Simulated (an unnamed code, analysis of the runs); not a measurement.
# Scatterers in a linear Fe chain, part 7 of 7

Aim: how strongly do single defects scatter electrons in this chain?

unnamed code; DFT RPBE, plane waves, PAW; relaxation of a chain's period (the session's first sound run).

So far, conductance of the junction (G₀): step 5 (transmission between the leads, 15 atoms, defect OH placed at the side, bridge …) 0.0482; step 7 (transmission, 14 atoms, defect C set into the chain) 0.535.

## Step 9: Transmission, 13 atoms, defect one atom moved sideways, not relaxed

This step: DFT RPBE, plane waves, PAW; transmission of a junction in a chain (unnamed code).

System of this step: linear Fe chain, one atom moved sideways, not relaxed. The cell holds 13 atoms: 13 Fe. Its edges and angles: a = 7.500 Å, b = 7.500 Å, c = 30.240 Å, α = 90.0°, β = 90.0°, γ = 90.0°. Regions: held atoms, 8 atoms (8 Fe); free atoms, 5 atoms (5 Fe). Vacuum lies along a and b. The structure's axis is c.

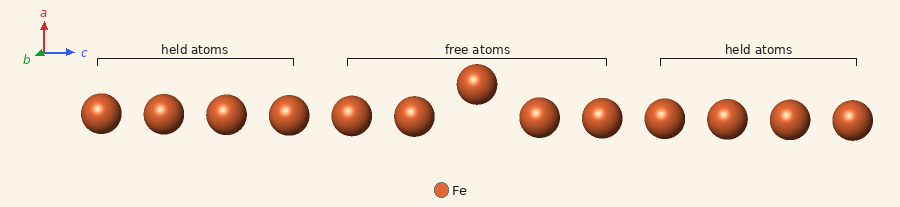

The cell of this step (iron orange).

The transmission is computed for this geometry in the same way.

The input, input.yaml:

```yaml
crystal:
  lattice:
    - [7.5, 0.0, 0.0]
    - [0.0, 7.5, 0.0]
    - [0.0, 0.0, 30.2395053134]
  atoms:
    - { symbol: Fe, position: [0.5, 0.5, 0.0], spin: 3.05 }
    - { symbol: Fe, position: [0.5, 0.5, 0.076923077], spin: 3.05 }
    - { symbol: Fe, position: [0.5, 0.5, 0.153846154], spin: 3.05 }
    - { symbol: Fe, position: [0.5, 0.5, 0.230769231], spin: 3.05 }
    - { symbol: Fe, position: [0.5, 0.5, 0.307692308], spin: 3.05 }
    - { symbol: Fe, position: [0.5, 0.5, 0.384615385], spin: 3.05 }
    - { symbol: Fe, position: [0.66, 0.5, 0.461538462], spin: 3.05 }
    - { symbol: Fe, position: [0.5, 0.5, 0.538461538], spin: 3.05 }
    - { symbol: Fe, position: [0.5, 0.5, 0.615384615], spin: 3.05 }
    - { symbol: Fe, position: [0.5, 0.5, 0.692307692], spin: 3.05 }
    - { symbol: Fe, position: [0.5, 0.5, 0.769230769], spin: 3.05 }
    - { symbol: Fe, position: [0.5, 0.5, 0.846153846], spin: 3.05 }
    - { symbol: Fe, position: [0.5, 0.5, 0.923076923], spin: 3.05 }
magnetization:
  spin_polarized: true
kpoints:
  mp_grid: { grid: [1, 1, 4] }
scf:
  occupations: { method: fermi_dirac, width: 0.05 }
hamiltonian:
  xc: rpbe
output:
  transmission:
    e_range: [-2, 2]
    de: 0.035
    kmesh: [1, 1]
    reduced_basis: true
    leads: [[12, 0]]
  dos: { projected: true, e_range: [-4, 3] }
  write_potential: true
  write_density: true
  volumetric_format: npy
```

Started as:

```
$ dft run input.yaml --threads 4 --pin off --max-ram 8192MiB --backend cpu --events-out ev --progress --plain --runs-dir out
```

Numbers of over 12 decimals in the logs are rounded to 6 here.

What it wrote:

```text
[...]
Crystal: 13 atoms, lattice volume = 1700.972 Å³
Basis set: ecut = 420 eV, 33293 PW (Γ)
Bands: 149, of which v1, the nominal top of the filled ones, is band 104 counted from 1 (103 counted from 0)
Symmetry: 4 space group operations
[...]
k-points: 3 of 4
[...]
Starting moments: Σ|m| = 39.65 μB on 13 of 13 sites
[...]
SCF iter   1: F=—  HF=-58261.463174 eV  |F-HF|=—  |Δ(HF+E_count)|=         —  Δρ=3.00e-2 (↑3.00e-2 ↓1.91e-2)  dr2=2.04e1  dr2_m=6.12e0  M=44.805 μB ∫|m|=44.948 μB  β_m=0.30  ethr=3.10e-3  ⟨swp⟩=8.5  Hψ=3917  notcnv=0  defer=13
[...]
SCF iter  23: F=-58271.111205 eV  HF=-58271.111205 eV  |F-HF|=4.91e-8  |Δ(HF+E_count)|=   3.27e-8  Δρ=1.60e-6 (↑4.13e-7 ↓1.60e-6)  dr2=5.59e-8  dr2_m=7.57e-9  M=43.648 μB ∫|m|=44.138 μB  ethr=1.91e-11  ⟨swp⟩=12.5  Hψ=4594  notcnv=0
SCF 1 converged in 23 iterations: F = -58271.111205 eV  dr2 = 5.59e-8
[...]
transmission: 76 of 456 steps passed
transmission: 114 of 456 steps passed
[...]
transmission: 456 of 456 steps passed
Symmetry: 2 space group operations
[...]
SCF iter  10: F=-58271.145434 eV  HF=-58271.145434 eV  |F-HF|=1.22e-8  |Δ(HF+E_count)|=  2.91e-11  Δρ=5.32e-7 (↑5.87e-8 ↓5.32e-7)  dr2=1.30e-8  dr2_m=1.09e-9  M=43.632 μB ∫|m|=44.128 μB  ethr=6.24e-12  ⟨swp⟩=1.0  Hψ=2206  notcnv=0
SCF 2 converged in 10 iterations: F = -58271.145434 eV  dr2 = 1.30e-8
[...]
SCF iter   2: F=-58271.145434 eV  HF=-58271.145434 eV  |F-HF|=1.38e-8  |Δ(HF+E_count)|=  2.47e-10  Δρ=4.92e-7 (↑7.89e-8 ↓4.92e-7)  dr2=1.43e-8  dr2_m=7.18e-10  M=43.632 μB ∫|m|=44.128 μB  ethr=6.20e-12  ⟨swp⟩=6.5  Hψ=2099  notcnv=0
SCF 3 converged in 2 iterations: F = -58271.145434 eV  dr2 = 1.43e-8
transmission: 76 of 456 steps passed
transmission: 114 of 456 steps passed
[...]
transmission: 456 of 456 steps passed
[...]
SCF iter   3: F=—  HF=-58271.011313 eV  |F-HF|=—  |Δ(HF+E_count)|=    3.16e0  Δρ=8.14e-3 (↑2.26e-3 ↓8.14e-3)  dr2=4.98e0  dr2_m=2.42e-1  M=36.803 μB ∫|m|=44.256 μB  ethr=4.08e-6  ⟨swp⟩=1.0  Hψ=3392  notcnv=0
an SCF towards the filling of the open d shells in which the orbitals that avoid the neighbouring atoms hold both spins ahead of the others, with 2 of the crystal's symmetry operations given up, reached no lower state that the run goes on to. This is no proof of a minimum
k-points: 3 of 4 (time reversal used)
[...]
SCF iter   4: F=—  HF=-58271.131155 eV  |F-HF|=—  |Δ(HF+E_count)|=   7.58e-4  Δρ=1.86e-4 (↑1.79e-5 ↓1.86e-4)  dr2=2.79e-3  dr2_m=1.22e-4  M=43.630 μB ∫|m|=44.089 μB  ethr=4.81e-7  ⟨swp⟩=1.0  Hψ=2153  notcnv=0
an SCF from an earlier converged SCF that another search, or another magnetic order, replaced, along what its orbitals showed of its open shells (or to have them read), with 2 of the crystal's symmetry operations given up, reached no lower state that the run goes on to. This is no proof of a minimum
Symmetry: 1 space group operations
[...]
SCF iter   4: F=—  HF=-58271.144628 eV  |F-HF|=—  |Δ(HF+E_count)|=   1.52e-2  Δρ=6.37e-4 (↑8.52e-5 ↓6.37e-4)  dr2=2.47e-2  dr2_m=1.42e-3  M=43.635 μB ∫|m|=44.137 μB  ethr=4.81e-7  ⟨swp⟩=1.0  Hψ=2567  notcnv=0
[...]
SCF converged after 2 iterations
[...]
Magnetization: 43.6317 μB (125.8158 up, 82.1842 down)
Absolute magnetization: 44.1281 μB (∫|ρ↑−ρ↓|, with the PAW one-centre terms)
[...]
Per-site moments (μB) at R_I (Å): [(3.036377, 0.959523), (3.027082, 0.959523), (3.038097, 0.959523), (3.026590, 0.959523), (3.025255, 0.959523), (3.045617, 0.959523), (3.158288, 1.079680), (3.045617, 0.959523), (3.025255, 0.959523), (3.026590, 0.959523), (3.038097, 0.959523), (3.027082, 0.959523), (3.036377, 0.959523)]
Free energy (F): -58271.145434 eV
[...]
Internal energy: -58270.954367 eV  (E = F + TS)
E sigma→0 (E₀):  -58271.049901 eV
Entropy (-TS):   -0.191067 eV (-14.697 meV/atom)
Fermi energy:    -1.680862 eV
[...]
--- Band table (eV; the first three rows and the last of 6) ---
  k-point 0 ↑: bands = [... 100 lower, -4.1443, -4.0836, -3.9869, -3.9619, -3.9331, -3.9137, -3.8475, -3.7865, ... 41 higher]
  k-point 1 ↑: bands = [... 100 lower, -4.1362, -4.1062, -4.0195, -3.9500, -3.9091, -3.8982, -3.8150, -3.7350, ... 41 higher]
  k-point 2 ↑: bands = [... 100 lower, -4.0983, -4.0976, -4.0773, -3.9888, -3.8297, -3.8234, -3.8187, -3.7918, ... 41 higher]
  k-point 2 ↓: bands = [... 100 lower, -1.0911, -1.0862, -1.0654, -1.0197, -0.9902, -0.9797, -0.9557, -0.9217, ... 41 higher]
--- Transmission ---
  basis      : 497 plane waves across, 38 finite elements along
  points     : 1, standing for a mesh of 1 x 1
[...]
filled         : 27.5 meV over the level at which it is neutral
    channels       : 1.000000e0 up, 5.000000e0 down
[...]
junction   : crystal 0 to crystal 0, -0.47 to 27.45 Å
    transmission   : 8.677367e-1 up, 6.590919e-1 down
[...]
conductance    : 1.1245e14 S/m² at 300 K (1.0422e14 on every other energy)
[...]
resistance     : 1.9580e-3 Ω µm² beyond half of each lead's own
```

It took 6.8 min on 4 threads of AMD EPYC 9R45, shared host; peak memory 5.5 GiB; 25 min of CPU time.

This step gave:

- energy at zero smearing: -58271.0499 eV
- total moment: 43.63 μB
- absolute moment: 44.13 μB
- transmission at the energy nearest the Fermi level, spin up: 0.8677
- transmission at the energy nearest the Fermi level, spin down: 0.6591
- step of the lead's Hamiltonian: 9.3 meV
- conductance of the junction: 0.8164 G₀

Table of transmission by energy, zero at the Fermi level:

```csv
energy (eV),spin up,spin down
-2.0000,2.09,0.954
-1.7550,1.41,0.984
-1.5100,1.18,0.999
-1.2650,0.934,0.999
-0.9850,0.997,1.02
-0.7400,0.989,1.10
-0.4950,0.967,1.31
-0.2500,0.926,2.56
-0.0050,0.868,0.659
0.2400,0.803,0.423
0.4850,0.735,2.21
0.7650,0.635,2.49
1.0100,0.474,2.40
1.2550,0.141,1.67
1.5000,2.30,1.44
1.7450,2.79,0.805
```

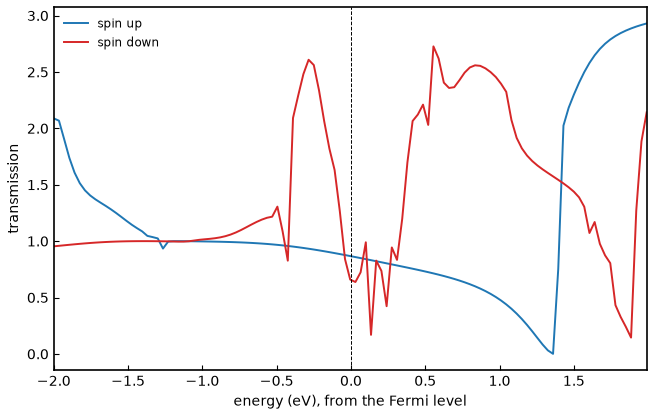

Transmission against energy.

Open channels of the lead against energy, zero at the Fermi level:

```csv
energy (eV),spin up,spin down
-2.0000,4,1
-1.7550,4,1
-1.5100,4,1
-1.2650,2,1
-0.9850,1,3
-0.7400,1,3
-0.4950,1,4
-0.2500,1,4
-0.0050,1,5
0.2400,1,3
0.4850,1,4
0.7650,1,5
1.0100,1,5
1.2550,1,4
1.5000,3,4
1.7450,3,2
```

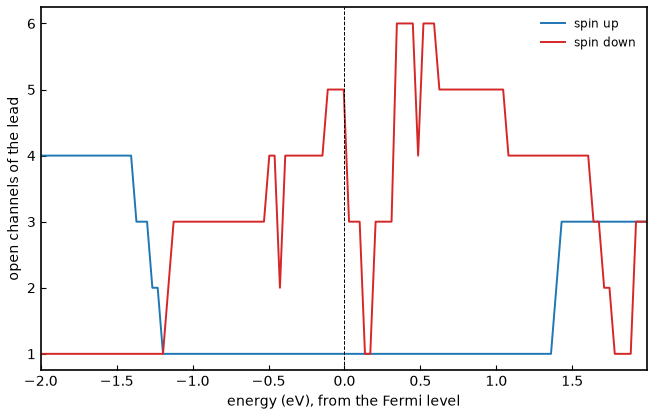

Open channels of the lead, plotted against energy.

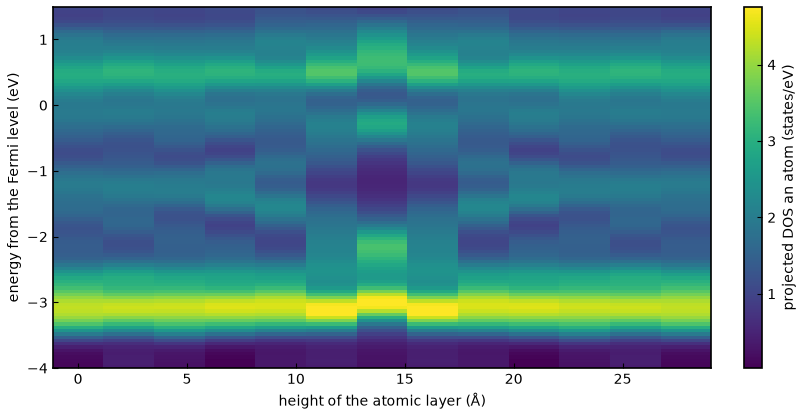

Projected DOS an atom over height of the atomic layer and energy from the Fermi level. Layers: Fe Fe Fe Fe Fe Fe Fe Fe Fe Fe Fe Fe Fe (hydrogen named only where alone); broadened by a Gaussian of 0.15 eV, since few k-points sample the long cell.

Site moment by atom:

```csv
atom,site moment (μB)
Fe1,3.04
Fe2,3.03
Fe3,3.04
Fe4,3.03
Fe5,3.03
Fe6,3.05
Fe7,3.16
Fe8,3.05
Fe9,3.03
Fe10,3.03
Fe11,3.04
Fe12,3.03
Fe13,3.04
```

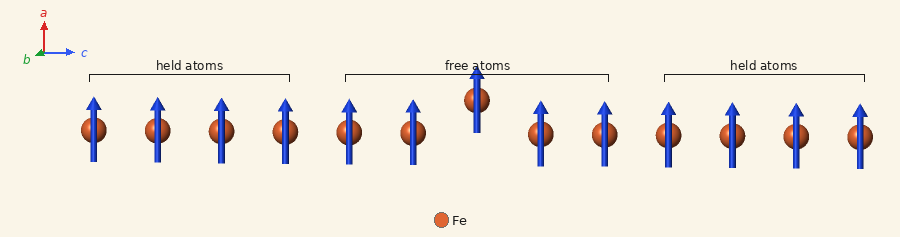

Site moment as arrows, the longest 3.16 μB. Up and down stand for the sign. Arrows give size and sign along the axis of quantisation, drawn up and down the page.

The conductance is 0.816 G₀, with 1 spin-up and 5 spin-down channels open in the lead. The lead's Hamiltonian steps by 9.3 meV, which the program lets pass, though it counts in the error estimate. The largest term of the program's error estimate is 8 %.

## Step 10: Conductance and thermopower from T(E), 13 atoms

This step: Landauer integrals over the computed T(E), interpolated linearly between its energies (analysis of the runs above).

This step gave:

- conductance at 300 K, interpolated from T(E): 0.8223 G₀
- thermopower at 300 K: 15.73 μV/K
- Lorenz number over L0: 1.131
- spin polarisation of the transmission: 13.82 %

T(E) held rigid; rough near sharp steps of T(E). Table of conductance at 300 K by shift of the leads' level:

```csv
shift of the leads' level (eV),conductance at 300 K (G₀)
-1.50,1.08
-1.25,0.992
-1.00,1.01
-0.75,1.04
-0.50,1.09
-0.25,1.68
0.00,0.822
0.25,0.768
0.50,1.47
0.75,1.55
1.00,1.43
1.25,0.921
1.50,1.83
```

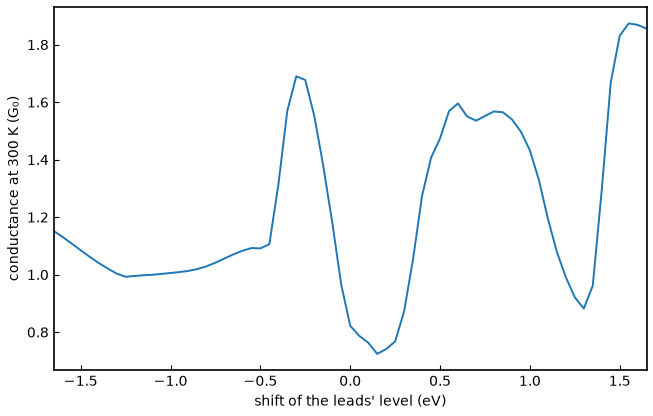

Conductance at 300 K, plotted against shift of the leads' level.

T(E) held rigid; rough near sharp steps of T(E). Thermopower at 300 K against shift of the leads' level:

```csv
shift of the leads' level (eV),thermopower at 300 K (μV/K)
-1.50,3.10
-1.25,0.475
-1.00,-0.465
-0.75,-1.91
-0.50,-0.653
-0.25,6.09
0.00,15.7
0.25,-13.2
0.50,-7.71
0.75,-1.57
1.00,8.41
1.25,8.45
1.50,-7.92
```

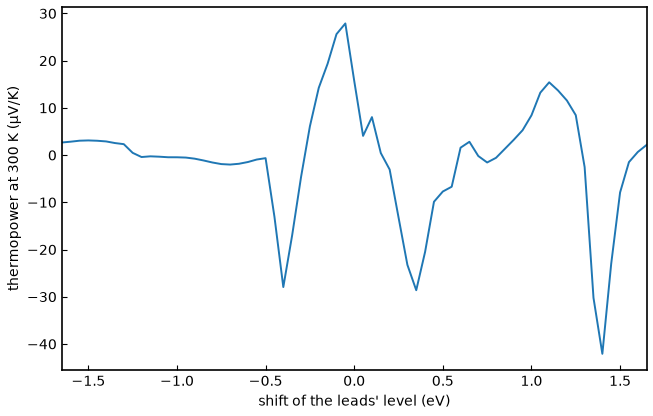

Thermopower at 300 K, plotted against shift of the leads' level.

The two levels move by half the bias each and T(E) is held rigid. Current from the zero-bias T(E) against bias:

```csv
bias (V),current from the zero-bias T(E) (μA)
0.000,0
0.100,6.52
0.200,13.7
0.300,21.5
0.400,30.0
0.500,39.2
0.600,48.9
0.700,59.0
0.800,69.2
0.900,79.0
1.000,88.8
1.100,98.9
1.200,109
1.300,120
1.400,130
1.500,140
1.600,150
1.700,160
1.800,170
1.900,180
2.000,189
```

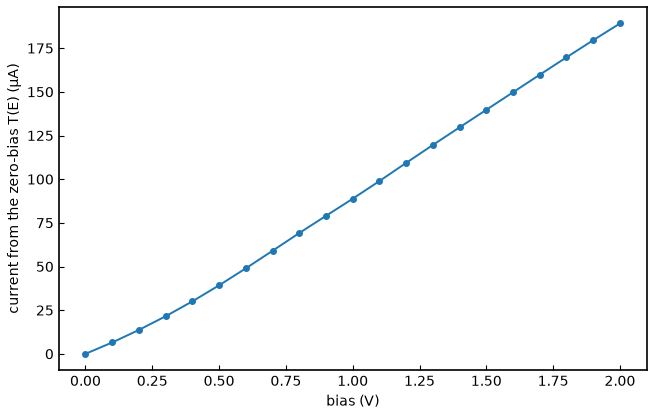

Current from the zero-bias T(E), plotted against bias.

The thermopower is 15.7 μV/K. The Lorenz ratio is 1.13, where the Wiedemann-Franz law gives 1. Moving the level by up to 0.1 eV either way gives 4.1 to 28 μV/K.

## Step 11: A varied input

This step: DFT RPBE, plane waves, PAW; transmission of a junction in a chain; changed: output.transmission.e_range = [1, -1], scf.max_iter = 100 (unnamed code).

System of this step: linear Fe chain, OH placed at the side, bridge site. The cell holds 15 atoms: 13 Fe, 1 O and 1 H. Its edges and angles: a = 7.500 Å, b = 7.500 Å, c = 30.240 Å, α = 90.0°, β = 90.0°, γ = 90.0°. Regions: held atoms, 7 atoms (7 Fe); free atoms, 8 atoms (6 Fe, 1 O and 1 H). Vacuum lies along a and b. The structure's axis is c.

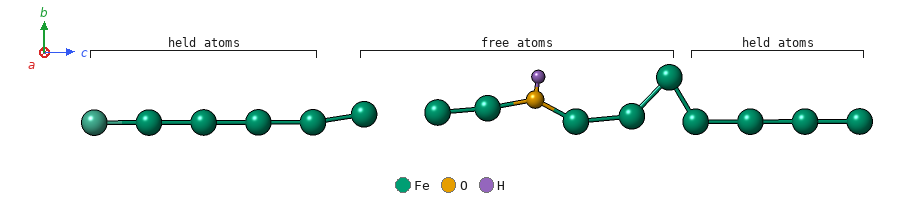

The cell of this step (iron teal, oxygen orange, hydrogen purple). Some periodic images of atoms are drawn too.

The input of the transmission run (OH placed at the side, bridge site) is made doubtful on purpose. The ELF is not written this time.

The input, input.yaml:

```yaml
crystal:
  lattice:
    - [7.5, 0.0, 0.0]
    - [0.0, 7.5, 0.0]
    - [0.0, 0.0, 30.2395053134]
  atoms:
    - { symbol: Fe, position: [0.5, 0.5, 0.0], spin: 3.05 }
    - { symbol: Fe, position: [0.5, 0.5, 0.076923077], spin: 3.05 }
    - { symbol: Fe, position: [0.5, 0.5, 0.153846154], spin: 3.05 }
    - { symbol: Fe, position: [0.5, 0.5, 0.230769231], spin: 3.05 }
    - { symbol: Fe, position: [0.5, 0.5450618385, 0.3026508009], spin: 3.02 }
    - { symbol: Fe, position: [0.5, 0.5545296476, 0.4060933432], spin: 2.94 }
    - { symbol: Fe, position: [0.5, 0.5780624061, 0.4764316478], spin: 2.88 }
    - { symbol: Fe, position: [0.5, 0.5021268934, 0.6007335611], spin: 2.91 }
    - { symbol: Fe, position: [0.5, 0.5315162524, 0.6795006776], spin: 2.93 }
    - { symbol: Fe, position: [0.5, 0.7511258197, 0.732185016], spin: 2.79 }
    - { symbol: Fe, position: [0.5, 0.5, 0.769230769], spin: 3.05 }
    - { symbol: Fe, position: [0.5, 0.5, 0.846153846], spin: 3.05 }
    - { symbol: Fe, position: [0.5, 0.5, 0.923076923], spin: 3.05 }
    - { symbol: O, position: [0.5, 0.6267498582, 0.5433663804] }
    - { symbol: H, position: [0.5, 0.7554436767, 0.547797265] }
magnetization:
  spin_polarized: true
kpoints:
  mp_grid: { grid: [1, 1, 4] }
scf:
  occupations: { method: fermi_dirac, width: 0.05 }
  max_iter: 100
hamiltonian:
  xc: rpbe
output:
  transmission:
    e_range: [1, -1]
    de: 0.035
    kmesh: [1, 1]
    reduced_basis: true
    leads: [[12, 0]]
  dos: { projected: true, e_range: [-4, 3] }
  write_potential: true
  write_density: true
  volumetric_format: npy
```

What it wrote:

```text
Error: invalid value for `output.transmission.e_range`: [1, -1] eV must be finite with min < max
```

It took 0.06 s on 4 threads; peak memory 0.11 GiB.

The program refused the input before any cycle.

The program's message: “Error: invalid value for `output.transmission.e_range`: [1, -1] eV must be finite with min < max”

The change that led to it: output.transmission.e_range = [1, -1].

## Step 12: Outcome

```yaml
conductance_of_the_perfect_wire: 3.00 G₀
conductance_oh_placed_at_the_side_bridge_site: 0.0482 G₀
conductance_c_set_into_the_chain: 0.535 G₀
thermopower_c_set_into_the_chain: 8.03 μV/K
spin_polarisation_of_t_at_the_fermi_level_c_set_into_the_chain: 76.0 %
conductance_one_atom_moved_sideways_not_relaxed: 0.816 G₀
thermopower_one_atom_moved_sideways_not_relaxed: 15.7 μV/K
```

In words: The lowest conductance comes with OH placed at the side, bridge site (0.0482 G₀) and the highest with one atom moved sideways, not relaxed (0.816 G₀). With OH placed at the side, bridge site, 2 % of the conductance of that run's own lead (2.94 G₀) is left, so it blocks most of the current. With C set into the chain, 19 % of the conductance of that run's own lead (2.82 G₀) is left, so it blocks most of the current. With one atom moved sideways, not relaxed, 31 % of the conductance of that run's own lead (2.64 G₀) is left, but 27 % of the perfect wire's own run (3.00 G₀): the two leads differ, so the share is not well defined. Transport is coherent and elastic here: the atoms are frozen, so scattering by vibrations plays no part. With OH placed at the side, bridge site several atoms of the wire itself moved far in the relaxation, so the changed stretch between the held leads may scatter as well as the defect. Adsorbates are named by the site where they were placed; the distances after each relaxation show where they ended. The free region is short: held atoms still bear up to 0.8 eV/Å after a relaxation. No search over magnetic orders was made; another may lie lower. In 1 run the program finds the step of the lead's Hamiltonian too large, so longer leads may change the transmission. One term of the program's error estimate for a conductance, of a junction or of the perfect wire, reaches 25 % in this session. For the perfect chain only parallel moments were started; its antiparallel and spiral orders were not tested. The lead's cell of one atom keeps the chain straight and evenly spaced; a zigzag or dimerised form may lie lower.

[Logs are printed without paths, hosts, clocks, repeated set-up lines and the standing remarks that a program may print on its own settings, such as how far it seeks lower states.]

[Hosts, paths, dates, database ids (printed as entryN), source tags and the programs' standing remarks are cut or masked in the printed files.]
